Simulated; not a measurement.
# Phonon branches of Pb(111) film of 2 layers

Pb(111) film of 2 layers as a slab 3 Å thick; a = 3.531 Å in the plane. Frequencies computed with PBE by density-functional perturbation theory on 3 × 3 × 1 wavevectors (a plane-wave cutoff of 420 eV and 9 × 9 × 1 k-points).

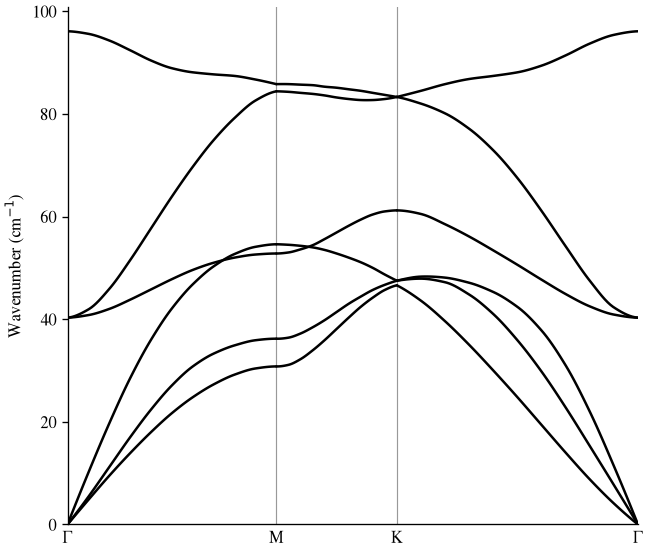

Six branches are drawn, three for each of the two atoms of the primitive cell. On the lines shown the spectrum ends at 96.1 cm⁻¹, at Γ.

```
point                  frequencies (cm⁻¹)
    Γ           0.0 (3×), 40.3 (2×), 96.1
    M  30.8, 36.2, 52.8, 54.6, 84.4, 85.8
    K    46.6, 47.5 (2×), 61.2, 83.3 (2×)
```

Run time: 2.5 min on 4 threads of Arm Neoverse V1, shared host (DFPT phonons and electron-phonon coupling, PBE, Pb, 2 atoms, k-mesh 9×9×1, cutoff 420 eV, q-mesh 3×3×1, dense mesh 18×18×1).
